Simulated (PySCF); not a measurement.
# C₇H₄F₂O: spin–spin coupling calculation

System: C₇H₄F₂O.
Method: PBE/pcSseg-0 indirect spin-spin coupling, non-relativistic, gas phase (PySCF 2.14.0).

The run did not end well. The geometry comes from this level: GFN2-xTB.

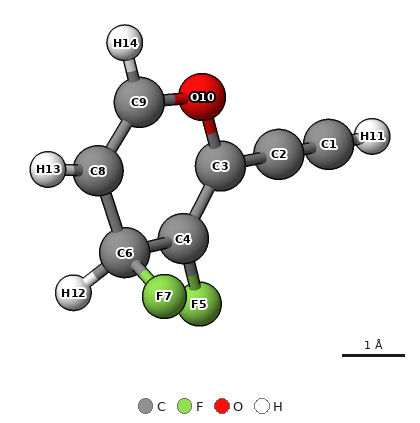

*The structure as given in the input (ball-and-stick view, seen at a tilt; atoms are numbered from 1 in the order of the input).*

Bond lengths as drawn: C–C 1.20 to 1.49 Å, C–F 1.35 to 1.41 Å, C–H 1.05 to 1.10 Å and C–O 1.35 to 1.36 Å.

**The input**
```
{"job": {"kind": "j", "xc": "PBE", "basis": "pcSseg-0", "scf": {"max_cycle": 2}}, "charge": 0, "multiplicity": 1}
C      2.837377     1.522389     1.603436
C      1.822861     1.029685     1.193982
C      0.622978     0.444570     0.720586
C      0.599769    -0.568975    -0.163234
F      1.753407    -1.048201    -0.672145
C     -0.654102    -1.231709    -0.623573
F     -0.794312    -2.478858     0.021805
C     -1.813185    -0.364792    -0.250442
C     -1.682906     0.614124     0.640245
O     -0.521529     1.018825     1.192424
H      3.731331     1.945282     1.954078
H     -0.616206    -1.487458    -1.690636
H     -2.778164    -0.613477    -0.655929
H     -2.507998     1.218122     0.987262
```

The first line tells a small driver script what to run in PySCF; the rest is the geometry in Å.

Launched with:
```bash
OMP_NUM_THREADS=1 python <driver script> task.json out
```

**What the program printed**
```
final grid: 134360 points
cycle   1  E = -542.0219116453  dE =  1.604e+00  |g| = 7.424e-01  |ddm| = 4.555e+00
cycle   2  E = -541.6541286443  dE =  3.678e-01  |g| = 1.595e+00  |ddm| = 2.780e+00
SCF not converged, last energy = -541.6541286443
```

**What the run reported**

```tsv
quantity	value
outcome	not converged
total energy	−541.654129 hartree
HOMO	−4.90 eV
LUMO	−2.16 eV
dipole moment	2.47 D
hardware	1 CPU thread, shared host
wall time	2.9 s
peak memory	0.48 GiB
```

**What went wrong**

Some settings of this run were drawn to be unusual or wrong. The run did not converge. At least one of its steps failed, so the values that rest on that step are not results.

Hardware used: one thread of Arm Neoverse V2. The machine was shared with other jobs.
